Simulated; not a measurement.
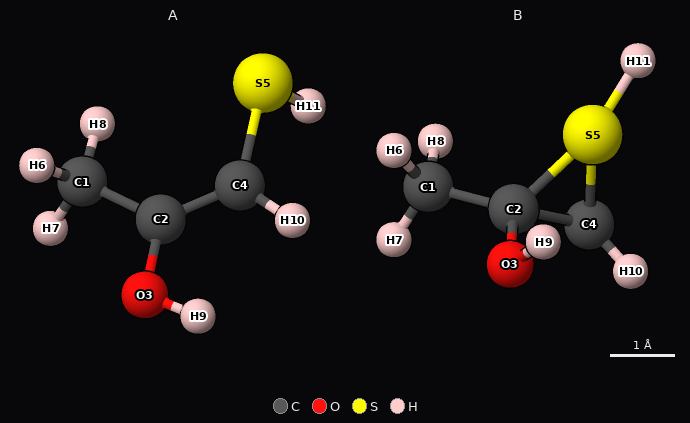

Two geometries of C3H6OS, drawn at one scale. One is the start of a relaxation, the other its converged end. The picture is a ball-and-stick view, seen at a tilt.

All numbers below come from an electronic-structure code, RKS PBE/def2-SVP. (no spin polarisation; force threshold 0.02 eV/Å; at most 50 steps)

### Which geometry has the lower energy?

Structure A is the relaxed one. The run was meant to prepare an end point of a later path (hydrogen shift) calculation, from a guessed geometry; whether the relaxed structure still is that end point isn't judged here. H11 moves most after the best rigid fit: 1.68 Å. Largest moves by element: H 1.68 Å, C 1.25 Å, S 1.01 Å, O 0.65 Å. Among the contacts that change: O3–S5 2.635 → 4.040 Å, C2–S5 1.718 → 2.775 Å, C1–S5 2.787 → 3.254 Å, C2–C4 1.539 → 1.363 Å. Bonds break: C2–S5 (1.72 → 2.77 Å). Bond angles that change, for instance: C2–C4–S5 62.6° → 124.0°, C4–S5–H11 129.3° → 98.6°, O3–C2–C4 114.1° → 121.9°. The energy falls by 4.919 eV in 16 accepted moves (17 points after the start). Largest force component: 5.7 eV/Å at the start, 0.0057 eV/Å at the end. The line search rejected the trial step at point 12 of the run, counted from 0.

Timing: the PBE/def2-SVP relaxation behind this (11 atoms in its input) took 63 s of wall time on 2 threads of Arm Neoverse N1, with a peak memory of 0.15 GiB. The command was `dft run input.yaml --threads 2 --pin off --max-ram 3072MiB --backend cpu --events-out ev --progress --plain --runs-dir out`. The host was shared, so the time is rough. The program was a development build.
